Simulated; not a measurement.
## Electronic structure of Al2BrH3 in real space

| atom | x (Å) | y (Å) | z (Å) |
| --- | --- | --- | --- |
| Al | -1.0259 | 0.4530 | -0.7913 |
| Al | 1.0331 | -0.1623 | 0.6829 |
| Br | 1.0503 | -2.2970 | 1.5212 |
| H | -2.1850 | -0.6221 | -1.0696 |
| H | -1.1794 | 1.9129 | -1.4479 |
| H | 2.3069 | 0.7155 | 1.1048 |

All numbers below come from RKS PBE-D4/def2-SVP.

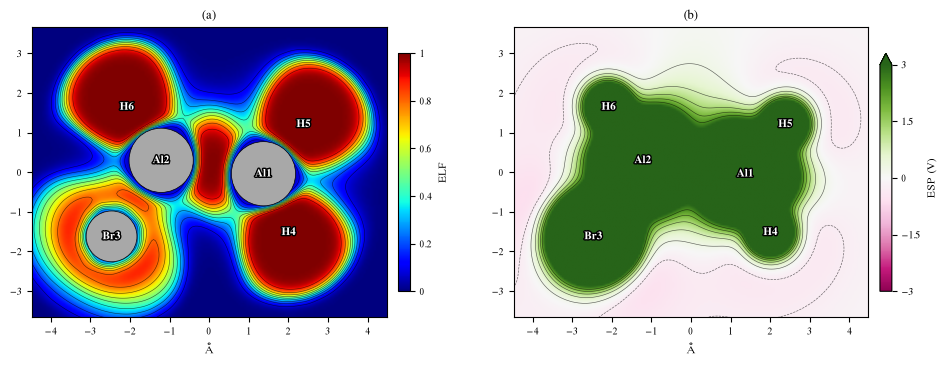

Figure 1. (a) electron localisation function; (b) molecular electrostatic potential on the molecular plane. Grey discs cover the atomic cores in the ELF map.

Question: Interpret the plot.

Answer:
- The section cuts through Al, Br and H sites.
- Al–Br (2.29 Å): the ELF peaks at about 0.85 in the valence shell of Br, 1.1 Å from its nucleus, and is about 0.85 at the midpoint.
- Al–Al (2.61 Å): the ELF peaks at about 1 between the atoms (a shared electron pair).
- Al–H (1.60 Å): the ELF climbs to about 1 towards the hydrogen.
- The ELF also peaks beside Br3, away from the bonds: lone-pair regions.
- In this plane, outside the dense part of the molecule, the potential is most negative (−0.6 V) near Br3.

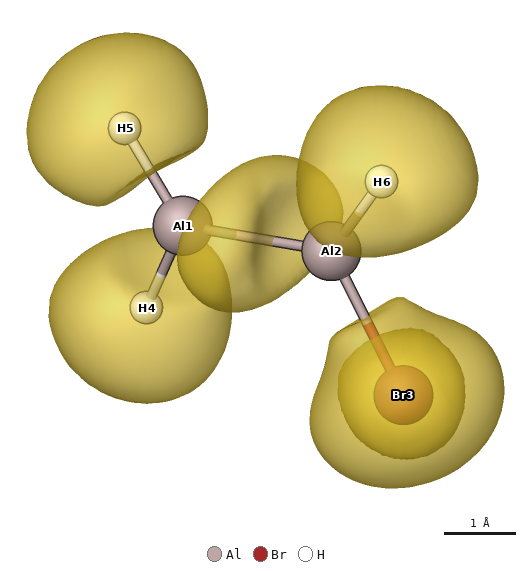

Figure 2. Isosurface of the ELF at 0.75 (yellow), seen at an oblique angle. Core shells and regions of very low density are left out.

Question: Describe the localisation domains.

Answer: The ELF exceeds this value in one region between bonded Al–Al atoms (shared pairs), three regions around hydrogen nuclei and one region on Br in which the atom's valence shell and bonds are merged.

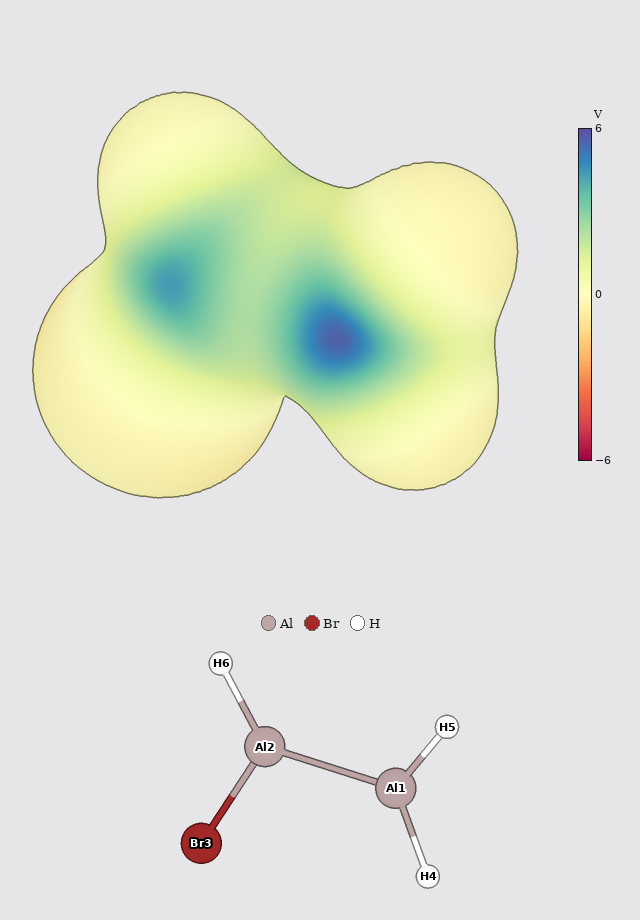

Figure 3. The electrostatic potential painted on the density surface at 0.004 e/bohr³, seen at a tilt; red is negative and blue positive. The bare structure is drawn below in the same view.

Question: Where is the surface potential most negative and most positive?

Answer: The most negative region (about −0.6 V) lies over Br3, the most positive (about +5.3 V) over Al1. Br3 shows a σ-hole: about +0.2 V at the tip opposite its bond, against about −0.4 V on its flanks.

Cost: the PBE-D4/def2-SVP relaxation behind this (6 atoms in its input) took 4.3 s of wall time on 2 threads of Intel Xeon 6975P-C (Granite Rapids), with a peak memory of 0.15 GiB. Command: `dft run input.yaml --threads 2 --pin off --max-ram 3072MiB --backend cpu --events-out ev --progress --plain --runs-dir out`. The host was shared, so the time is rough. The program was a development build.
